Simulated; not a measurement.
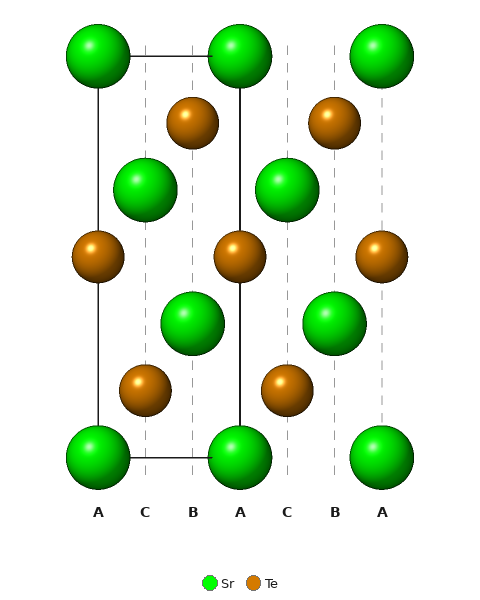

Projection along an edge of the hexagonal mesh, stacking direction [111] upwards. The dashed lines mark the three columns A (0, 0), B (1/3, 2/3) and C (2/3, 1/3). The box is the hexagonal cell of the face-centred cubic lattice. The sequence starts with the first layer at or above the cell's origin.

System SrTe; source of the atomic positions: the input geometry of an electronic-structure calculation (not necessarily at equilibrium); the starting structure was generated, so it need not be a known form of this composition.

Give the sequence of layers in one repeat, with element and column.

Sr(A) – Te(C) – Sr(B) – Te(A) – Sr(C) – Te(B) (six layers in 11.61 Å).

How are the Te layers alone stacked?

Te layers alone: CAB, the cubic close-packed type.

Which positions between or in the Te layers do the other atoms fill?

Sr: three octahedral sites (per hexagonal cell).

Run time: the run behind this (2 atoms in its input) was stopped at its time limit after 31 min of wall time on one NVIDIA H100 GPU, with 2 threads of AMD EPYC 7R13 (Zen 3). The host was shared, and the program was a development build.
